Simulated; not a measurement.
# CH$_{6}$GaO: molecular dynamics (part 1 of 5)

CH$_{6}$GaO, multiplicity 2, computed with UKS PBE0-D4/def2-SVP.

It belongs to a series of runs on one base structure; here: dynamics from the highest image of the converged band. Figures and captions count atoms from 1; the log counts them from 0 in places.

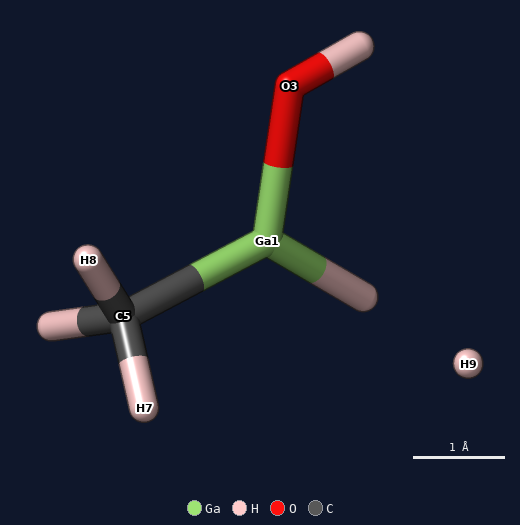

Fig. 1: The structure as given in the input (stick view, seen at a tilt; atoms are numbered from 1 in the order of the input). Sticks mark near contacts.

## Input
```yaml
crystal:
  periodic: [false, false, false]
  atoms:
    - { symbol: Ga, position_ang: [-0.128609, -0.143445, -0.063308] }
    - { symbol: H, position_ang: [0.099916, -0.077252, 1.50943] }
    - { symbol: O, position_ang: [1.317404, -0.430081, -1.079436] }
    - { symbol: H, position_ang: [2.147313, -0.532135, -0.604055] }
    - { symbol: C, position_ang: [-1.793441, 0.033327, -1.070207] }
    - { symbol: H, position_ang: [-2.408297, -0.871848, -0.94158] }
    - { symbol: H, position_ang: [-2.387528, 0.889846, -0.718147] }
    - { symbol: H, position_ang: [-1.574984, 0.156801, -2.140526] }
    - { symbol: H, position_ang: [0.307025, 0.022889, 3.247228] }
magnetization:
  spin_polarized: true
  initial_magnetization: 1
basis:
  gaussian: { orbitals: def2-SVP }
hamiltonian:
  xc: pbe0
  dispersion: d4
md:
  timestep: 0.5
  n_steps: 200
  ensemble: nve
  temperature: 100.0
  initial_velocities: maxwell_boltzmann
  seed: 10785
```

Command:
```bash
dft run input.yaml --threads 4 --pin off --max-ram 5120MiB --backend cpu --events-out ev --progress --plain --runs-dir out
```

## The program's output
```
Engine: dft, aarch64-unknown-linux-gnu
Functional definition: PBE0
  parameter a = 0.25
  parameter kappa = 0.804
  parameter beta = 0.06672455060314922
  exchange = (1 - a)*pbe_x(kappa = kappa, mu = beta*pi^2/3) + a*exact_x
  correlation = pbe_c(beta = beta)
968 factors; integrals over basis functions are off by at most 3.6e-4 eV
mean field evaluation 1: about -55529.1151 eV, gradient 4.8e1 eV
mean field evaluation 2: about -55498.0921 eV, gradient 9.5e1 eV
mean field evaluation 4: about -55538.1101 eV, gradient 5.5e0 eV
mean field evaluation 8: about -55538.2620 eV, gradient 1.4e-1 eV
mean field evaluation 16: about -55538.2621 eV, gradient 6.6e-5 eV
mean field -55538.26210724 eV, -2040.9934872551 hartree, gradient 1.6e-5 eV, S^2 0.752228; 0 other end points of the search recorded, 0 dependent functions left out
the calculation of the forces begins
reference -55538.26214001 eV, -2040.9934884591 hartree; 26, 25 occupied and 64, 65 virtual orbitals, 968 factors
md step     0: t =     0.00 fs  T =   100.0 K  F+E_penalty+E_count = -55538.37286507 eV  E_kin = 0.090482 eV  conserved = -55538.28238307 eV  (29 SCF iters)
these checks for a lower state are left out or cut short: starts, cluster_reference, orbital_swaps, neighbouring_geometries, increment
968 factors; integrals over basis functions are off by at most 3.6e-4 eV
mean field -55538.26041522 eV, -2040.9934250742 hartree, gradient 7.4e-6 eV, S^2 0.752263; 0 other end points of the search recorded, 0 dependent functions left out
the calculation of the forces begins
reference -55538.26044799 eV, -2040.9934262785 hartree; 26, 25 occupied and 64, 65 virtual orbitals, 968 factors
md step     1: t =     0.50 fs  T =    98.2 K  F+E_penalty+E_count = -55538.37117850 eV  E_kin = 0.088831 eV  conserved = -55538.28234724 eV  (27 SCF iters)
[... from here on the SCF iterations and repeated set-up lines of each step are left out, up to the last step ...]
md step     2: t =     1.00 fs  T =    93.4 K  F+E_penalty+E_count = -55538.36677280 eV  E_kin = 0.084515 eV  conserved = -55538.28225798 eV  (27 SCF iters)
md step     3: t =     1.50 fs  T =    87.2 K  F+E_penalty+E_count = -55538.36103993 eV  E_kin = 0.078885 eV  conserved = -55538.28215454 eV  (28 SCF iters)
md step     4: t =     2.00 fs  T =    81.3 K  F+E_penalty+E_count = -55538.35560467 eV  E_kin = 0.073528 eV  conserved = -55538.28207630 eV  (27 SCF iters)
md step     5: t =     2.50 fs  T =    77.0 K  F+E_penalty+E_count = -55538.35170367 eV  E_kin = 0.069655 eV  conserved = -55538.28204898 eV  (27 SCF iters)
md step     6: t =     3.00 fs  T =    74.8 K  F+E_penalty+E_count = -55538.34977605 eV  E_kin = 0.067699 eV  conserved = -55538.28207752 eV  (26 SCF iters)
md step     7: t =     3.50 fs  T =    74.3 K  F+E_penalty+E_count = -55538.34938386 eV  E_kin = 0.067238 eV  conserved = -55538.28214550 eV  (27 SCF iters)
md step     8: t =     4.00 fs  T =    74.3 K  F+E_penalty+E_count = -55538.34947219 eV  E_kin = 0.067251 eV  conserved = -55538.28222113 eV  (26 SCF iters)
md step     9: t =     4.50 fs  T =    73.6 K  F+E_penalty+E_count = -55538.34887003 eV  E_kin = 0.066601 eV  conserved = -55538.28226950 eV  (27 SCF iters)
md step    10: t =     5.00 fs  T =    71.4 K  F+E_penalty+E_count = -55538.34683253 eV  E_kin = 0.064564 eV  conserved = -55538.28226869 eV  (27 SCF iters)
md step    11: t =     5.50 fs  T =    67.6 K  F+E_penalty+E_count = -55538.34337515 eV  E_kin = 0.061153 eV  conserved = -55538.28222213 eV  (27 SCF iters)
md step    12: t =     6.00 fs  T =    63.1 K  F+E_penalty+E_count = -55538.33921694 eV  E_kin = 0.057060 eV  conserved = -55538.28215709 eV  (27 SCF iters)
md step    13: t =     6.50 fs  T =    58.9 K  F+E_penalty+E_count = -55538.33535928 eV  E_kin = 0.053251 eV  conserved = -55538.28210821 eV  (27 SCF iters)
md step    14: t =     7.00 fs  T =    55.8 K  F+E_penalty+E_count = -55538.33255862 eV  E_kin = 0.050463 eV  conserved = -55538.28209516 eV  (27 SCF iters)
md step    15: t =     7.50 fs  T =    54.1 K  F+E_penalty+E_count = -55538.33102225 eV  E_kin = 0.048909 eV  conserved = -55538.28211333 eV  (26 SCF iters)
md step    16: t =     8.00 fs  T =    53.4 K  F+E_penalty+E_count = -55538.33047055 eV  E_kin = 0.048328 eV  conserved = -55538.28214280 eV  (26 SCF iters)
md step    17: t =     8.50 fs  T =    53.3 K  F+E_penalty+E_count = -55538.33043675 eV  E_kin = 0.048272 eV  conserved = -55538.28216518 eV  (26 SCF iters)
md step    18: t =     9.00 fs  T =    53.5 K  F+E_penalty+E_count = -55538.33055452 eV  E_kin = 0.048381 eV  conserved = -55538.28217361 eV  (26 SCF iters)
md step    19: t =     9.50 fs  T =    53.6 K  F+E_penalty+E_count = -55538.33067442 eV  E_kin = 0.048502 eV  conserved = -55538.28217199 eV  (27 SCF iters)
md step    20: t =    10.00 fs  T =    53.8 K  F+E_penalty+E_count = -55538.33080980 eV  E_kin = 0.048641 eV  conserved = -55538.28216885 eV  (27 SCF iters)
md step    21: t =    10.50 fs  T =    54.0 K  F+E_penalty+E_count = -55538.33100198 eV  E_kin = 0.048830 eV  conserved = -55538.28217218 eV  (31 SCF iters)
md step    22: t =    11.00 fs  T =    54.2 K  F+E_penalty+E_count = -55538.33119334 eV  E_kin = 0.049008 eV  conserved = -55538.28218553 eV  (27 SCF iters)
md step    23: t =    11.50 fs  T =    54.1 K  F+E_penalty+E_count = -55538.33117093 eV  E_kin = 0.048965 eV  conserved = -55538.28220605 eV  (27 SCF iters)
md step    24: t =    12.00 fs  T =    53.5 K  F+E_penalty+E_count = -55538.33061696 eV  E_kin = 0.048394 eV  conserved = -55538.28222340 eV  (27 SCF iters)
md step    25: t =    12.50 fs  T =    52.0 K  F+E_penalty+E_count = -55538.32927548 eV  E_kin = 0.047053 eV  conserved = -55538.28222277 eV  (27 SCF iters)
md step    26: t =    13.00 fs  T =    49.7 K  F+E_penalty+E_count = -55538.32718388 eV  E_kin = 0.044991 eV  conserved = -55538.28219262 eV  (27 SCF iters)
md step    27: t =    13.50 fs  T =    47.2 K  F+E_penalty+E_count = -55538.32484136 eV  E_kin = 0.042706 eV  conserved = -55538.28213572 eV  (27 SCF iters)
md step    28: t =    14.00 fs  T =    45.4 K  F+E_penalty+E_count = -55538.32315003 eV  E_kin = 0.041075 eV  conserved = -55538.28207500 eV  (26 SCF iters)
md step    29: t =    14.50 fs  T =    45.3 K  F+E_penalty+E_count = -55538.32305066 eV  E_kin = 0.041005 eV  conserved = -55538.28204548 eV  (26 SCF iters)
md step    30: t =    15.00 fs  T =    47.4 K  F+E_penalty+E_count = -55538.32498743 eV  E_kin = 0.042915 eV  conserved = -55538.28207224 eV  (25 SCF iters)
md step    31: t =    15.50 fs  T =    51.3 K  F+E_penalty+E_count = -55538.32853420 eV  E_kin = 0.046384 eV  conserved = -55538.28214995 eV  (26 SCF iters)
md step    32: t =    16.00 fs  T =    55.5 K  F+E_penalty+E_count = -55538.33248683 eV  E_kin = 0.050246 eV  conserved = -55538.28224100 eV  (27 SCF iters)
md step    33: t =    16.50 fs  T =    58.7 K  F+E_penalty+E_count = -55538.33543772 eV  E_kin = 0.053140 eV  conserved = -55538.28229747 eV  (28 SCF iters)
md step    34: t =    17.00 fs  T =    59.9 K  F+E_penalty+E_count = -55538.33650857 eV  E_kin = 0.054219 eV  conserved = -55538.28228920 eV  (27 SCF iters)
md step    35: t =    17.50 fs  T =    59.2 K  F+E_penalty+E_count = -55538.33581655 eV  E_kin = 0.053597 eV  conserved = -55538.28221942 eV  (27 SCF iters)
md step    36: t =    18.00 fs  T =    57.8 K  F+E_penalty+E_count = -55538.33443082 eV  E_kin = 0.052310 eV  conserved = -55538.28212089 eV  (27 SCF iters)
md step    37: t =    18.50 fs  T =    57.3 K  F+E_penalty+E_count = -55538.33387000 eV  E_kin = 0.051831 eV  conserved = -55538.28203876 eV  (28 SCF iters)
md step    38: t =    19.00 fs  T =    59.0 K  F+E_penalty+E_count = -55538.33540236 eV  E_kin = 0.053392 eV  conserved = -55538.28201021 eV  (27 SCF iters)
md step    39: t =    19.50 fs  T =    63.5 K  F+E_penalty+E_count = -55538.33946547 eV  E_kin = 0.057416 eV  conserved = -55538.28204937 eV  (27 SCF iters)
md step    40: t =    20.00 fs  T =    70.0 K  F+E_penalty+E_count = -55538.34544498 eV  E_kin = 0.063303 eV  conserved = -55538.28214194 eV  (27 SCF iters)
md step    41: t =    20.50 fs  T =    77.0 K  F+E_penalty+E_count = -55538.35189785 eV  E_kin = 0.069647 eV  conserved = -55538.28225090 eV  (27 SCF iters)
md step    42: t =    21.00 fs  T =    82.7 K  F+E_penalty+E_count = -55538.35713128 eV  E_kin = 0.074800 eV  conserved = -55538.28233118 eV  (28 SCF iters)
md step    43: t =    21.50 fs  T =    85.7 K  F+E_penalty+E_count = -55538.35990407 eV  E_kin = 0.077555 eV  conserved = -55538.28234900 eV  (27 SCF iters)
md step    44: t =    22.00 fs  T =    85.8 K  F+E_penalty+E_count = -55538.35994757 eV  E_kin = 0.077649 eV  conserved = -55538.28229852 eV  (31 SCF iters)
md step    45: t =    22.50 fs  T =    83.8 K  F+E_penalty+E_count = -55538.35804952 eV  E_kin = 0.075842 eV  conserved = -55538.28220715 eV  (28 SCF iters)
md step    46: t =    23.00 fs  T =    81.2 K  F+E_penalty+E_count = -55538.35562821 eV  E_kin = 0.073506 eV  conserved = -55538.28212249 eV  (27 SCF iters)
md step    47: t =    23.50 fs  T =    79.5 K  F+E_penalty+E_count = -55538.35400114 eV  E_kin = 0.071915 eV  conserved = -55538.28208582 eV  (28 SCF iters)
md step    48: t =    24.00 fs  T =    79.2 K  F+E_penalty+E_count = -55538.35375396 eV  E_kin = 0.071646 eV  conserved = -55538.28210813 eV  (27 SCF iters)
md step    49: t =    24.50 fs  T =    80.0 K  F+E_penalty+E_count = -55538.35456440 eV  E_kin = 0.072397 eV  conserved = -55538.28216733 eV  (27 SCF iters)
md step    50: t =    25.00 fs  T =    81.0 K  F+E_penalty+E_count = -55538.35552930 eV  E_kin = 0.073303 eV  conserved = -55538.28222662 eV  (26 SCF iters)
md step    51: t =    25.50 fs  T =    81.2 K  F+E_penalty+E_count = -55538.35572540 eV  E_kin = 0.073468 eV  conserved = -55538.28225776 eV  (27 SCF iters)
md step    52: t =    26.00 fs  T =    80.0 K  F+E_penalty+E_count = -55538.35465218 eV  E_kin = 0.072399 eV  conserved = -55538.28225310 eV  (27 SCF iters)
md step    53: t =    26.50 fs  T =    77.5 K  F+E_penalty+E_count = -55538.35236618 eV  E_kin = 0.070144 eV  conserved = -55538.28222230 eV  (27 SCF iters)
md step    54: t =    27.00 fs  T =    74.2 K  F+E_penalty+E_count = -55538.34933978 eV  E_kin = 0.067157 eV  conserved = -55538.28218274 eV  (26 SCF iters)
md step    55: t =    27.50 fs  T =    70.8 K  F+E_penalty+E_count = -55538.34619164 eV  E_kin = 0.064041 eV  conserved = -55538.28215026 eV  (26 SCF iters)
md step    56: t =    28.00 fs  T =    67.7 K  F+E_penalty+E_count = -55538.34343240 eV  E_kin = 0.061298 eV  conserved = -55538.28213464 eV  (26 SCF iters)
md step    57: t =    28.50 fs  T =    65.4 K  F+E_penalty+E_count = -55538.34130638 eV  E_kin = 0.059168 eV  conserved = -55538.28213795 eV  (25 SCF iters)
md step    58: t =    29.00 fs  T =    63.7 K  F+E_penalty+E_count = -55538.33976018 eV  E_kin = 0.057606 eV  conserved = -55538.28215428 eV  (26 SCF iters)
md step    59: t =    29.50 fs  T =    62.3 K  F+E_penalty+E_count = -55538.33854165 eV  E_kin = 0.056370 eV  conserved = -55538.28217120 eV  (27 SCF iters)
md step    60: t =    30.00 fs  T =    61.0 K  F+E_penalty+E_count = -55538.33739848 eV  E_kin = 0.055223 eV  conserved = -55538.28217507 eV  (25 SCF iters)
md step    61: t =    30.50 fs  T =    59.8 K  F+E_penalty+E_count = -55538.33628538 eV  E_kin = 0.054125 eV  conserved = -55538.28216036 eV  (26 SCF iters)
md step    62: t =    31.00 fs  T =    58.9 K  F+E_penalty+E_count = -55538.33543885 eV  E_kin = 0.053302 eV  conserved = -55538.28213695 eV  (25 SCF iters)
md step    63: t =    31.50 fs  T =    58.7 K  F+E_penalty+E_count = -55538.33521989 eV  E_kin = 0.053094 eV  conserved = -55538.28212553 eV  (26 SCF iters)
md step    64: t =    32.00 fs  T =    59.3 K  F+E_penalty+E_count = -55538.33579384 eV  E_kin = 0.053651 eV  conserved = -55538.28214316 eV  (26 SCF iters)
md step    65: t =    32.50 fs  T =    60.4 K  F+E_penalty+E_count = -55538.33688038 eV  E_kin = 0.054694 eV  conserved = -55538.28218664 eV  (27 SCF iters)
md step    66: t =    33.00 fs  T =    61.4 K  F+E_penalty+E_count = -55538.33780724 eV  E_kin = 0.055575 eV  conserved = -55538.28223215 eV  (27 SCF iters)
md step    67: t =    33.50 fs  T =    61.5 K  F+E_penalty+E_count = -55538.33787267 eV  E_kin = 0.055621 eV  conserved = -55538.28225130 eV  (27 SCF iters)
md step    68: t =    34.00 fs  T =    60.3 K  F+E_penalty+E_count = -55538.33677753 eV  E_kin = 0.054547 eV  conserved = -55538.28223032 eV  (31 SCF iters)
md step    69: t =    34.50 fs  T =    58.2 K  F+E_penalty+E_count = -55538.33483974 eV  E_kin = 0.052662 eV  conserved = -55538.28217784 eV  (27 SCF iters)
md step    70: t =    35.00 fs  T =    56.1 K  F+E_penalty+E_count = -55538.33286738 eV  E_kin = 0.050749 eV  conserved = -55538.28211852 eV  (28 SCF iters)
md step    71: t =    35.50 fs  T =    54.9 K  F+E_penalty+E_count = -55538.33177837 eV  E_kin = 0.049698 eV  conserved = -55538.28208015 eV  (28 SCF iters)
md step    72: t =    36.00 fs  T =    55.4 K  F+E_penalty+E_count = -55538.33216680 eV  E_kin = 0.050085 eV  conserved = -55538.28208134 eV  (27 SCF iters)
md step    73: t =    36.50 fs  T =    57.3 K  F+E_penalty+E_count = -55538.33400956 eV  E_kin = 0.051885 eV  conserved = -55538.28212429 eV  (27 SCF iters)
md step    74: t =    37.00 fs  T =    60.2 K  F+E_penalty+E_count = -55538.33663187 eV  E_kin = 0.054439 eV  conserved = -55538.28219335 eV  (27 SCF iters)
md step    75: t =    37.50 fs  T =    62.7 K  F+E_penalty+E_count = -55538.33895659 eV  E_kin = 0.056697 eV  conserved = -55538.28225925 eV  (28 SCF iters)
md step    76: t =    38.00 fs  T =    63.7 K  F+E_penalty+E_count = -55538.33996518 eV  E_kin = 0.057676 eV  conserved = -55538.28228948 eV  (29 SCF iters)
md step    77: t =    38.50 fs  T =    62.9 K  F+E_penalty+E_count = -55538.33920226 eV  E_kin = 0.056939 eV  conserved = -55538.28226326 eV  (29 SCF iters)
md step    78: t =    39.00 fs  T =    60.7 K  F+E_penalty+E_count = -55538.33708822 eV  E_kin = 0.054903 eV  conserved = -55538.28218564 eV  (29 SCF iters)
md step    79: t =    39.50 fs  T =    58.3 K  F+E_penalty+E_count = -55538.33482852 eV  E_kin = 0.052738 eV  conserved = -55538.28209091 eV  (28 SCF iters)
md step    80: t =    40.00 fs  T =    57.3 K  F+E_penalty+E_count = -55538.33387949 eV  E_kin = 0.051852 eV  conserved = -55538.28202787 eV  (28 SCF iters)
md step    81: t =    40.50 fs  T =    58.8 K  F+E_penalty+E_count = -55538.33520448 eV  E_kin = 0.053173 eV  conserved = -55538.28203134 eV  (27 SCF iters)
md step    82: t =    41.00 fs  T =    62.6 K  F+E_penalty+E_count = -55538.33874819 eV  E_kin = 0.056649 eV  conserved = -55538.28209949 eV  (28 SCF iters)
md step    83: t =    41.50 fs  T =    67.7 K  F+E_penalty+E_count = -55538.34346677 eV  E_kin = 0.061271 eV  conserved = -55538.28219590 eV  (28 SCF iters)
md step    84: t =    42.00 fs  T =    72.5 K  F+E_penalty+E_count = -55538.34789108 eV  E_kin = 0.065621 eV  conserved = -55538.28226972 eV  (29 SCF iters)
md step    85: t =    42.50 fs  T =    75.8 K  F+E_penalty+E_count = -55538.35087742 eV  E_kin = 0.068587 eV  conserved = -55538.28229050 eV  (29 SCF iters)
md step    86: t =    43.00 fs  T =    77.2 K  F+E_penalty+E_count = -55538.35209669 eV  E_kin = 0.069840 eV  conserved = -55538.28225693 eV  (28 SCF iters)
md step    87: t =    43.50 fs  T =    77.2 K  F+E_penalty+E_count = -55538.35206717 eV  E_kin = 0.069874 eV  conserved = -55538.28219279 eV  (29 SCF iters)
md step    88: t =    44.00 fs  T =    77.0 K  F+E_penalty+E_count = -55538.35179376 eV  E_kin = 0.069662 eV  conserved = -55538.28213127 eV  (29 SCF iters)
md step    89: t =    44.50 fs  T =    77.5 K  F+E_penalty+E_count = -55538.35225015 eV  E_kin = 0.070150 eV  conserved = -55538.28209990 eV  (29 SCF iters)
md step    90: t =    45.00 fs  T =    79.4 K  F+E_penalty+E_count = -55538.35394357 eV  E_kin = 0.071833 eV  conserved = -55538.28211080 eV  (30 SCF iters)
md step    91: t =    45.50 fs  T =    82.4 K  F+E_penalty+E_count = -55538.35671952 eV  E_kin = 0.074562 eV  conserved = -55538.28215780 eV  (29 SCF iters)
md step    92: t =    46.00 fs  T =    85.8 K  F+E_penalty+E_count = -55538.35985695 eV  E_kin = 0.077637 eV  conserved = -55538.28221948 eV  (27 SCF iters)
md step    93: t =    46.50 fs  T =    88.6 K  F+E_penalty+E_count = -55538.36240694 eV  E_kin = 0.080140 eV  conserved = -55538.28226692 eV  (28 SCF iters)
md step    94: t =    47.00 fs  T =    89.9 K  F+E_penalty+E_count = -55538.36364111 eV  E_kin = 0.081364 eV  conserved = -55538.28227699 eV  (28 SCF iters)
md step    95: t =    47.50 fs  T =    89.7 K  F+E_penalty+E_count = -55538.36340617 eV  E_kin = 0.081161 eV  conserved = -55538.28224530 eV  (28 SCF iters)
md step    96: t =    48.00 fs  T =    88.4 K  F+E_penalty+E_count = -55538.36218631 eV  E_kin = 0.079995 eV  conserved = -55538.28219095 eV  (28 SCF iters)
md step    97: t =    48.50 fs  T =    86.9 K  F+E_penalty+E_count = -55538.36080606 eV  E_kin = 0.078659 eV  conserved = -55538.28214667 eV  (27 SCF iters)
md step    98: t =    49.00 fs  T =    86.0 K  F+E_penalty+E_count = -55538.35993195 eV  E_kin = 0.077795 eV  conserved = -55538.28213721 eV  (28 SCF iters)
md step    99: t =    49.50 fs  T =    85.7 K  F+E_penalty+E_count = -55538.35969961 eV  E_kin = 0.077538 eV  conserved = -55538.28216190 eV  (28 SCF iters)
md step   100: t =    50.00 fs  T =    85.7 K  F+E_penalty+E_count = -55538.35972268 eV  E_kin = 0.077526 eV  conserved = -55538.28219650 eV  (28 SCF iters)
md step   101: t =    50.50 fs  T =    85.4 K  F+E_penalty+E_count = -55538.35945801 eV  E_kin = 0.077246 eV  conserved = -55538.28221202 eV  (28 SCF iters)
md step   102: t =    51.00 fs  T =    84.5 K  F+E_penalty+E_count = -55538.35864953 eV  E_kin = 0.076456 eV  conserved = -55538.28219385 eV  (27 SCF iters)
md step   103: t =    51.50 fs  T =    83.3 K  F+E_penalty+E_count = -55538.35756107 eV  E_kin = 0.075413 eV  conserved = -55538.28214784 eV  (27 SCF iters)
md step   104: t =    52.00 fs  T =    82.7 K  F+E_penalty+E_count = -55538.35689697 eV  E_kin = 0.074804 eV  conserved = -55538.28209316 eV  (28 SCF iters)
md step   105: t =    52.50 fs  T =    83.4 K  F+E_penalty+E_count = -55538.35750724 eV  E_kin = 0.075456 eV  conserved = -55538.28205124 eV  (27 SCF iters)
md step   106: t =    53.00 fs  T =    86.2 K  F+E_penalty+E_count = -55538.36004878 eV  E_kin = 0.078012 eV  conserved = -55538.28203713 eV  (28 SCF iters)
md step   107: t =    53.50 fs  T =    91.4 K  F+E_penalty+E_count = -55538.36474591 eV  E_kin = 0.082692 eV  conserved = -55538.28205370 eV  (28 SCF iters)
md step   108: t =    54.00 fs  T =    98.6 K  F+E_penalty+E_count = -55538.37133933 eV  E_kin = 0.089248 eV  conserved = -55538.28209099 eV  (28 SCF iters)
md step   109: t =    54.50 fs  T =   107.3 K  F+E_penalty+E_count = -55538.37925108 eV  E_kin = 0.097125 eV  conserved = -55538.28212640 eV  (28 SCF iters)
md step   110: t =    55.00 fs  T =   116.9 K  F+E_penalty+E_count = -55538.38794123 eV  E_kin = 0.105809 eV  conserved = -55538.28213212 eV  (28 SCF iters)
md step   111: t =    55.50 fs  T =   127.4 K  F+E_penalty+E_count = -55538.39733995 eV  E_kin = 0.115253 eV  conserved = -55538.28208741 eV  (29 SCF iters)
md step   112: t =    56.00 fs  T =   139.4 K  F+E_penalty+E_count = -55538.40815970 eV  E_kin = 0.126169 eV  conserved = -55538.28199113 eV  (31 SCF iters)
md step   113: t =    56.50 fs  T =   154.8 K  F+E_penalty+E_count = -55538.42189592 eV  E_kin = 0.140029 eV  conserved = -55538.28186653 eV  (28 SCF iters)
md step   114: t =    57.00 fs  T =   175.4 K  F+E_penalty+E_count = -55538.44046839 eV  E_kin = 0.158721 eV  conserved = -55538.28174741 eV  (29 SCF iters)
```

Timing: the PBE0-D4/def2-SVP dynamics run behind this (9 atoms in its input) needed 5.2 min of wall time on 4 threads of Arm Neoverse V1, with a peak memory of 0.25 GiB. The host was shared, so the time is rough. The program was a development build.
